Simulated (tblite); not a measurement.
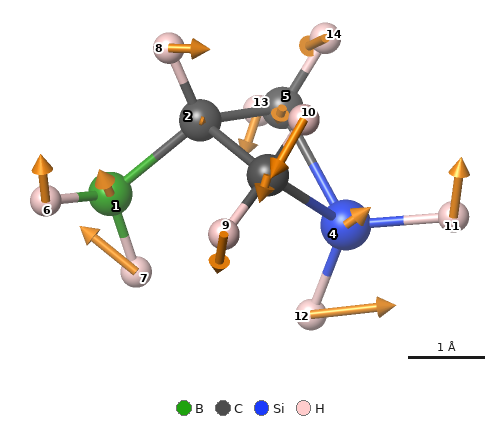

This is a relaxation of C₃H₉BSi. The starting structure is drawn; orange arrows show the displacements, at their true length. The two geometries are superimposed by the best rigid fit.

The picture is a ball-and-stick view, seen at a tilt.

Level of theory: GFN2-xTB geometry optimisation, gas phase in tblite. 

**Which element moves most?**

Hydrogen: up to 1.16 Å, against 0.47 Å for boron.

**What did the optimiser do to the structure, and how much energy did it gain?**

Over 80 geometry steps the energy falls by 0.825 eV. An H atom moves most after the best rigid fit: 1.16 Å. By element the largest moves are H 1.16 Å, B 0.47 Å, Si 0.43 Å, C 0.40 Å. Some distances before and after: C–C 1.509 → 1.571 Å, C–C 1.490 → 1.549 Å, C–Si 1.862 → 1.911 Å, B–C 1.594 → 1.554 Å. Among the angles between lasting bonds that change: B–C–C 108.1° → 99.8°, H–C–H 114.3° → 107.2°, H–Si–H 117.6° → 110.7°. Among other motions, torsion angles change about C–C by about 40°, C–C by about 40°, C–Si by about 35°.

Cost: the GFN2-xTB geometry optimisation behind this (14 atoms in its input) took 0.67 s on one thread of Arm Neoverse N1, with a peak memory of 0.18 GiB. The host was shared with other jobs.
